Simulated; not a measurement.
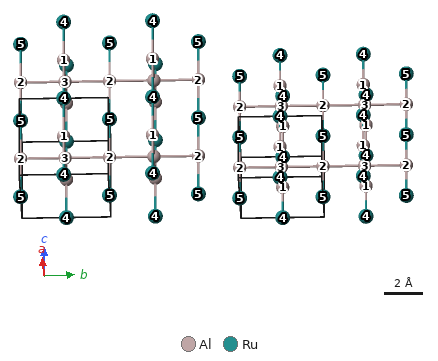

Two geometries of a crystal of Al$_{3}$Ru$_{2}$ (a generated structure, set up in P4/mmm) (coarse preliminary run), drawn at one scale. One is the start of a relaxation, the other its converged end. The picture is a ball-and-stick view of the cell of the calculation, repeated 1 × 2 × 2 with one cell outlined, seen from a free direction.

Level of theory: DFT PBE, scalar-relativistic, plane waves, PAW. (plane-wave cutoff 420 eV; k-point mesh 4 × 4 × 6; occupations gaussian; smearing width 0.1 eV; no spin polarisation; cell and atoms relaxed; force threshold 0.04 eV/Å; at most 70 steps)

Q: Which one is relaxed?

A: The left one is the relaxed one. The atoms keep their places relative to the cell (all moves are under 0.005 Å). Cell: a = b 4.411 → 4.708 Å (+6.7 %), c 3.684 → 4.611 Å (+25.2 %). Volume +42.5 %. Among the contacts that change: Al1–Ru4 1.842 → 2.306 Å, Al1–Al3 2.206 → 2.354 Å. The space group stays P4/mmm (No. 123). After 8 accepted moves (10 points after the start) the energy has fallen by 9.003 eV per cell of the calculation. All forces vanish by symmetry, so only the cell relaxes. The pressure goes from 81.86 to 0.02 GPa. At 2 points the geometry stayed and the basis and grid were re-selected for the new cell (energy shift of 0.200 eV per cell of the calculation at most each time).

Timing: the PBE cell relaxation behind this (5 atoms in its input) took 75 s of wall time on one thread of Intel Xeon at 2.5 GHz (Skylake/Cascade Lake), with a peak memory of 0.4 GiB. Launch command: `dft run input.yaml --threads 1 --pin off --max-ram 2560MiB --backend cpu --events-out ev --progress --plain --runs-dir out`. The host was shared with other jobs. The program was a development build.
